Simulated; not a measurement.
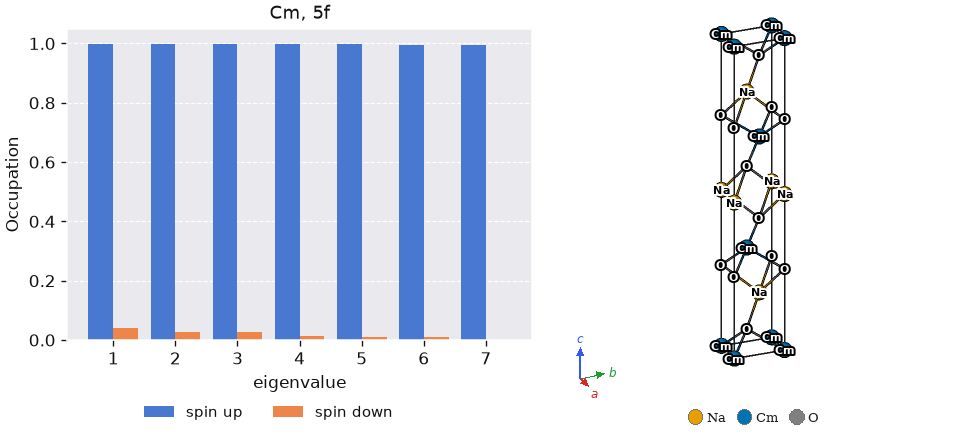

Eigenvalues of the local occupation matrix of the f shell (Löwdin-orthogonalised atomic projectors). The structure is drawn too.

Structure: NaCmO₂, space group R-3m (No. 166), 4 atoms in the cell, NaFeO2 type; a = 6.02 Å, b = 6.02 Å, c = 6.02 Å, α = 34.41°, β = 34.41°, γ = 34.41°.

DFT PBE+U, scalar-relativistic, plane waves, PAW, Ueff = 4 eV on Cm f, spin-polarised, 6×6×6 k mesh, 420 eV cutoff.

How many states of the shell are filled, counting eigenvalues over 0.6?

Counting eigenvalues over 0.6 as filled, Cm has 7 filled f states (f⁷), 7 up and 0 down; the eigenvalues sum to 7.1. The small eigenvalues come from mixing with neighbours' orbitals.

The run may have settled in a state above the lowest, so this need not be the ground state. The structure was built from a prototype or by substitution, so it need not be a known phase. The k mesh is coarse for this system. Spin-orbit coupling is left out, which matters for Cm.

The PBE+U single point behind this (4 atoms in its input) took 28 s on 2 threads (processor not recorded). The program was a development build.
